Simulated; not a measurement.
# Dielectric screening across eight layers of LiF(110)

Eight layers of LiF(110) in a weak electric field along the normal (PBEsol in the unnamed code), with the atoms held in place. The curve is the change of the local field over that of the applied one, averaged over planes and then over 1.4 Å along z; ticks mark the 8 atomic layers.

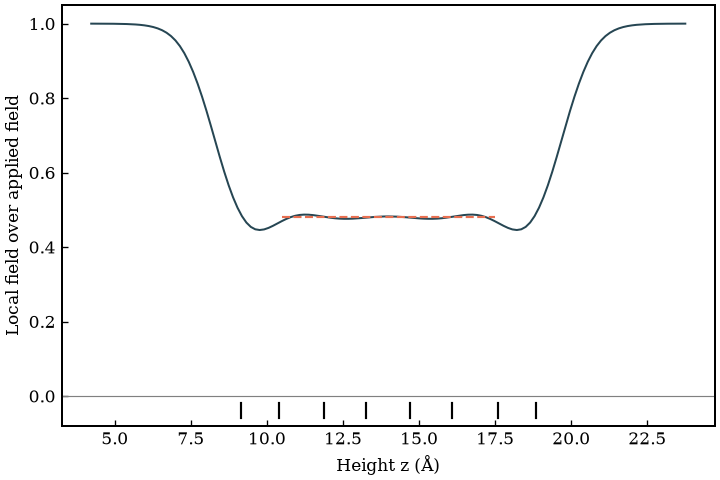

At the edges of the plot the field comes close to the applied one. In the middle it averages 0.48 of the applied field (dashed), whose inverse, about 2.1, is a rough figure for the permittivity of the interior across the layers, from the electrons alone since the atoms are held.

Unless a measurement is named, the values are calculated.

Measured cost of this study's runs, whether or not they are used above (unnamed code, SCF, PBEsol, LiF, 16 atoms, k-mesh 10×6×1, cutoff 420 eV): 2 runs, 17 s each, on 4 threads of Arm Neoverse V1, shared host.
